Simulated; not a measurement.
Single-point calculation of CH5GeS (charge +1)

System: CH5GeS, charge +1.
Method: RKS r2SCANh/cc-pVTZ.

The geometry comes from this level: PBE0-D4/def2-TZVP.

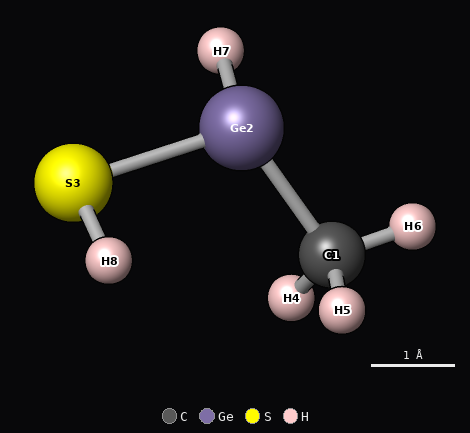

**Figure 1.** The structure as given in the input (ball-and-stick view, seen at an oblique angle; atoms are numbered from 1 in the order of the input). Sticks mark near contacts.

What the run reported:

| quantity | value |
| --- | --- |
| outcome | refused by the program |
| hardware | 4 threads of Arm Neoverse V1, 23 GiB of memory available, shared host |

What went wrong:

A setting was made wrong on purpose: periodic. The program refused the input: “YAML parse error: error: line 2 column 3: crystal: missing field `lattice` (a structure is typed as `lattice` and `atoms`, a molecule's as `atoms` in Å alone, or read from a run's directory, `checkpoint`) --> <input>:2:3 | 1 | crystal: 2 | periodic: [true, true, true] | ^ crystal: missing field `lattice` (a structure …”

The input:
```yaml
crystal:
  periodic: [true, true, true]
  atoms:
    - {symbol: C, position_ang: [-0.733304, 0.635152, -0.565766]}
    - {symbol: Ge, position_ang: [0.934594, -0.393299, -0.399911]}
    - {symbol: S, position_ang: [1.033815, -1.391604, 1.591237]}
    - {symbol: H, position_ang: [-0.786310, 1.357766, 0.250973]}
    - {symbol: H, position_ang: [-1.594803, -0.030382, -0.514954]}
    - {symbol: H, position_ang: [-0.745848, 1.162722, -1.520364]}
    - {symbol: H, position_ang: [2.173112, 0.541243, -0.392227]}
    - {symbol: H, position_ang: [-0.189056, -1.938697, 1.495014]}
basis:
  gaussian: {orbitals: cc-pVTZ}
total_charge: 1
hamiltonian: {xc: {name: r2SCANh}}
output: {forces: true}
```

Launched with:
```bash
dft run in.yaml --threads 4 --pin off --events-out ev --progress --plain --max-ram 10444MiB
```

Log:
```
Error: YAML parse error: error: line 2 column 3: crystal: missing field `lattice` (a structure is typed as `lattice` and `atoms`, a molecule's as `atoms` in Å alone, or read from a run's directory, `checkpoint`)
 --> <input>:2:3
  |
1 | crystal:
2 |   periodic: [true, true, true]
  |   ^ crystal: missing field `lattice` (a structure is typed as `lattice` and `atoms`, a molecule's as `atoms` in Å alone, or read from a run's directory, `checkpoint`)
3 |   atoms:
4 |     - {symbol: C, position_ang: [-0.733304, 0.635152, -0.565766]}
  |
```

The run behind this (8 atoms in its input) lasted 0.05 s of wall time on 4 threads of Arm Neoverse V1. The machine was shared with other jobs. The program was a development build.
